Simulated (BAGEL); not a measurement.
# HF/3-21G (density fitting with cc-pvqz-jkfit) run of C2H6BFO (SMILES COB(C)F)

What is the vertical singlet–triplet gap of C2H6BFO at HF/3-21G (density fitting with cc-pvqz-jkfit)? 

The calculation is run with BAGEL 1.2.2.

1 further run of the same task is left out (set aside as unsound or not needed).

## (1) The molecule

C2H6BFO has 11 atoms, charge 0, and is taken as a singlet. As SMILES, `COB(C)F`. The shape is that of a PBE0-D4/def2-TZVP optimisation. This is one conformer, not always the lowest.

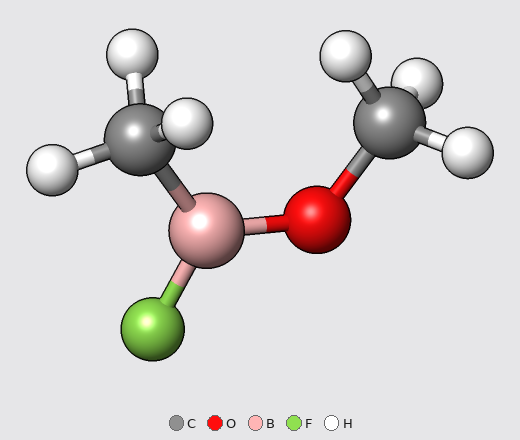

Viewed from a chosen angle; carbon grey, oxygen red, boron pink, fluorine green, hydrogen white.

## (2) A single-point energy at HF/3-21G (density fitting with cc-pvqz-jkfit)

The input, calc.json:

```json
{ "bagel": [

{
  "title": "molecule",
  "basis": "3-21g",
  "df_basis": "cc-pvqz-jkfit",
  "angstrom": "true",
  "geometry": [
    { "atom": "C", "xyz": [      -1.364400,       0.711100,       0.538500 ] },
    { "atom": "O", "xyz": [      -0.241000,       1.227800,      -0.135300 ] },
    { "atom": "B", "xyz": [       0.818600,       0.482700,      -0.508900 ] },
    { "atom": "C", "xyz": [       0.993200,      -1.057900,      -0.270600 ] },
    { "atom": "F", "xyz": [       1.779200,       1.165200,      -1.136000 ] },
    { "atom": "H", "xyz": [      -1.458500,       1.207100,       1.506900 ] },
    { "atom": "H", "xyz": [      -2.259100,       0.924300,      -0.050000 ] },
    { "atom": "H", "xyz": [      -1.294000,      -0.367700,       0.698100 ] },
    { "atom": "H", "xyz": [       0.947600,      -1.307000,       0.794000 ] },
    { "atom": "H", "xyz": [       1.947400,      -1.412800,      -0.660100 ] },
    { "atom": "H", "xyz": [       0.196300,      -1.629800,      -0.756000 ] }
  ]
},

{
  "title": "hf"
},

{
  "title": "print",
  "file": "orbitals.molden",
  "orbitals": "true"
}

]}
```

The run is started by

```
$ BAGEL_NUM_THREADS=1 BAGEL calc.json > calc.out
```

The program printed:

```text
* using 1 threads per process

  ===============================================================
  ===============================================================

  *** Geometry ***

  { "atom" : "C", "xyz" : [     -2.578342,      1.343784,      1.017618 ] },
  { "atom" : "O", "xyz" : [     -0.455424,      2.320206,     -0.255680 ] },
  { "atom" : "B", "xyz" : [      1.546930,      0.912171,     -0.961682 ] },
  { "atom" : "C", "xyz" : [      1.876876,     -1.999141,     -0.511360 ] },
  { "atom" : "F", "xyz" : [      3.362201,      2.201909,     -2.146729 ] },
  { "atom" : "H", "xyz" : [     -2.756166,      2.281088,      2.847628 ] },
  { "atom" : "H", "xyz" : [     -4.269080,      1.746674,     -0.094486 ] },
  { "atom" : "H", "xyz" : [     -2.445306,     -0.694852,      1.319218 ] },
  { "atom" : "H", "xyz" : [      1.790704,     -2.469872,      1.500443 ] },
  { "atom" : "H", "xyz" : [      3.680053,     -2.669805,     -1.247408 ] },
  { "atom" : "H", "xyz" : [      0.370953,     -3.079876,     -1.428633 ] },

  Number of auxiliary basis functions:      836

  Since a DF basis is specified, we compute 2- and 3-index integrals:
    o Being stored without compression. Storage requirement is 0.022 GB

  Number of basis functions:       57
  Number of electrons      :       40

    * METHOD: MOLECULE                             0.74

  *** RHF ***

  === Nuclear Repulsion ===
   171.5852488724

      * DIIS with orbital gradients will be used.

  === RHF iteration (3-21g) ===
      0       -276.68102155          0.02425825           0.09
      1       -276.79525546          0.01262888           0.09
      2       -276.82586945          0.00159270           0.09
      3       -276.82673073          0.00043014           0.09
      4       -276.82678093          0.00007519           0.09
      5       -276.82678375          0.00003057           0.08
      6       -276.82678401          0.00001044           0.09
      7       -276.82678408          0.00000222           0.09
      8       -276.82678409          0.00000091           0.09
      9       -276.82678409          0.00000035           0.09
     10       -276.82678409          0.00000009           0.09
     11       -276.82678409          0.00000004           0.08
     12       -276.82678409          0.00000001           0.09
    * SCF iteration converged.

    * Permanent dipole moment:
           (    0.839017,     0.940313,    -0.618973) a.u.

    * METHOD: HF                                   1.34

    * METHOD: PRINT                                0.01

  ===============================================================
```

Run time: 2.2 s. Hardware: 1 thread of Arm Neoverse V1, shared host; peak memory 0.12 GiB.

## (3) The triplet at the same level

The input, job.json:

```json
{ "bagel": [

{
  "title": "molecule",
  "basis": "3-21g",
  "df_basis": "cc-pvqz-jkfit",
  "angstrom": "true",
  "geometry": [
    { "atom": "C", "xyz": [   -1.364400,    0.711100,    0.538500 ] },
    { "atom": "O", "xyz": [   -0.241000,    1.227800,   -0.135300 ] },
    { "atom": "B", "xyz": [    0.818600,    0.482700,   -0.508900 ] },
    { "atom": "C", "xyz": [    0.993200,   -1.057900,   -0.270600 ] },
    { "atom": "F", "xyz": [    1.779200,    1.165200,   -1.136000 ] },
    { "atom": "H", "xyz": [   -1.458500,    1.207100,    1.506900 ] },
    { "atom": "H", "xyz": [   -2.259100,    0.924300,   -0.050000 ] },
    { "atom": "H", "xyz": [   -1.294000,   -0.367700,    0.698100 ] },
    { "atom": "H", "xyz": [    0.947600,   -1.307000,    0.794000 ] },
    { "atom": "H", "xyz": [    1.947400,   -1.412800,   -0.660100 ] },
    { "atom": "H", "xyz": [    0.196300,   -1.629800,   -0.756000 ] }
  ]
},
{
  "title": "uhf",
  "charge": 0,
  "nopen": 2
},
{
  "title": "print",
  "file": "orbitals.molden",
  "orbitals": "true"
}

]}
```

The run is started by

```
$ BAGEL_NUM_THREADS=1 BAGEL job.json > job.out
```

The program printed:

```text
* using 1 threads per process

  ===============================================================
  ===============================================================

  *** Geometry ***

  { "atom" : "C", "xyz" : [     -2.578342,      1.343784,      1.017618 ] },
  { "atom" : "O", "xyz" : [     -0.455424,      2.320206,     -0.255680 ] },
  { "atom" : "B", "xyz" : [      1.546930,      0.912171,     -0.961682 ] },
  { "atom" : "C", "xyz" : [      1.876876,     -1.999141,     -0.511360 ] },
  { "atom" : "F", "xyz" : [      3.362201,      2.201909,     -2.146729 ] },
  { "atom" : "H", "xyz" : [     -2.756166,      2.281088,      2.847628 ] },
  { "atom" : "H", "xyz" : [     -4.269080,      1.746674,     -0.094486 ] },
  { "atom" : "H", "xyz" : [     -2.445306,     -0.694852,      1.319218 ] },
  { "atom" : "H", "xyz" : [      1.790704,     -2.469872,      1.500443 ] },
  { "atom" : "H", "xyz" : [      3.680053,     -2.669805,     -1.247408 ] },
  { "atom" : "H", "xyz" : [      0.370953,     -3.079876,     -1.428633 ] },

  Number of auxiliary basis functions:      836

  Since a DF basis is specified, we compute 2- and 3-index integrals:
    o Being stored without compression. Storage requirement is 0.022 GB

  Number of basis functions:       57
  Number of electrons      :       40

    * METHOD: MOLECULE                             0.72

  *** Open-shell HF ***

  === Nuclear Repulsion ===
   171.5852488724

      * DIIS with orbital gradients will be used.

  === UHF iteration (3-21g) ===
      0       -276.27582145          0.04884028           0.18
      1       -276.45042111          0.02972924           0.18
      2       -276.50543600          0.01579117           0.18
      3       -276.52656686          0.00499465           0.18
      4       -276.53610924          0.00179584           0.18
      5       -276.53678234          0.00051770           0.19
      6       -276.53685878          0.00017172           0.18
      7       -276.53687653          0.00004795           0.17
      8       -276.53687993          0.00003571           0.17
      9       -276.53688198          0.00003124           0.17
[... 16 lines of this table left out ...]
     26       -276.53688828          0.00000004           0.17
     27       -276.53688828          0.00000002           0.17
     28       -276.53688828          0.00000001           0.18
     29       -276.53688828          0.00000001           0.18
    * SCF iteration converged.

    * S^2 (UHF) is 2.0187

    * Permanent dipole moment:
           (    2.564011,    -0.113351,    -1.264138) a.u.

    * METHOD: UHF                                  5.43

    * METHOD: PRINT                                0.01

  ===============================================================
```

Wall time 6.3 s (1 thread of Arm Neoverse V1, shared host); peak memory 0.12 GiB.

## (4) What came out

Level: HF/3-21G (density fitting with cc-pvqz-jkfit).

```
                                        quantity          value
                           singlet: total energy  -276.82678 Eh
                          singlet: dipole moment         3.57 D
                            singlet: HOMO energy      -12.71 eV
                            singlet: LUMO energy        5.42 eV
                          singlet: HOMO–LUMO gap       18.14 eV
                           triplet: total energy  -276.53689 Eh
                          triplet: dipole moment         7.27 D
                                   triplet: ⟨S²⟩          2.019
vertical energy of the triplet above the singlet       7.888 eV
```

In words: At this shape the triplet lies 7.89 eV (761 kJ/mol) above the singlet.
